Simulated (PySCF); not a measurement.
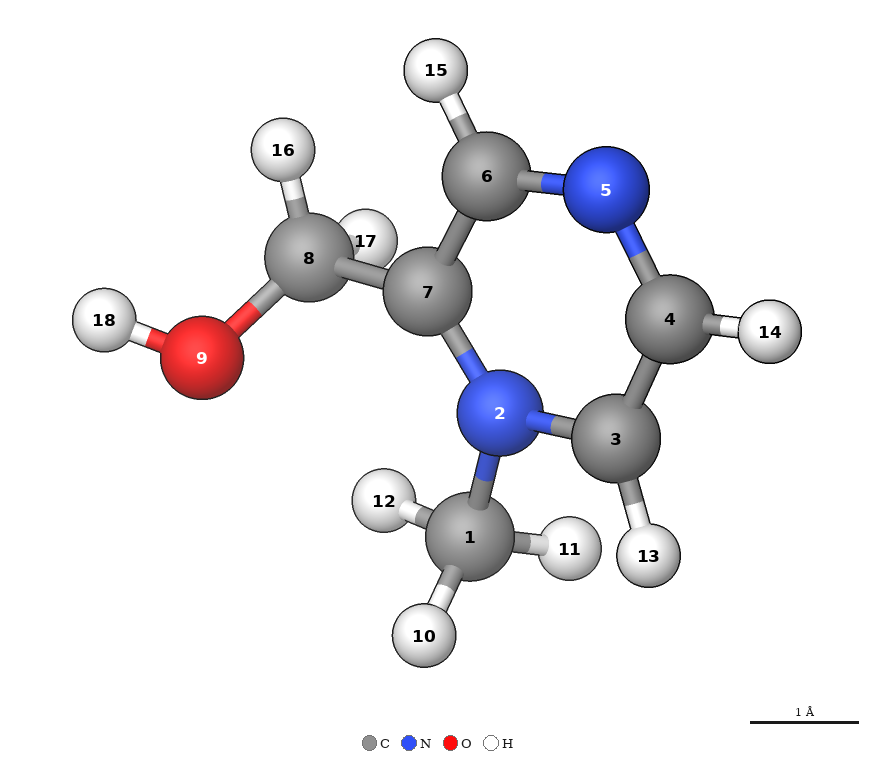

The atoms are numbered. The species has charge +1 and is a spin singlet. Geometry: a frame of a GFN2-xTB molecular-dynamics simulation, not a minimum.

List the bonds and their lengths. Leave out bonds to hydrogen.

```tsv
bond	length (Å)	order
C1–N2	1.510	single
N2–C3	1.394	aromatic
N2–C7	1.311	aromatic
C3–C4	1.355	aromatic
C4–N5	1.338	aromatic
N5–C6	1.339	aromatic
C6–C7	1.427	aromatic
C7–C8	1.491	single
C8–O9	1.372	single
```

Timing: the PBE0/pcSseg-1 NMR shielding run behind this (18 atoms in its input) took 27 s on one thread of Arm Neoverse V1, with a peak memory of 0.87 GiB. The host was shared with other jobs.
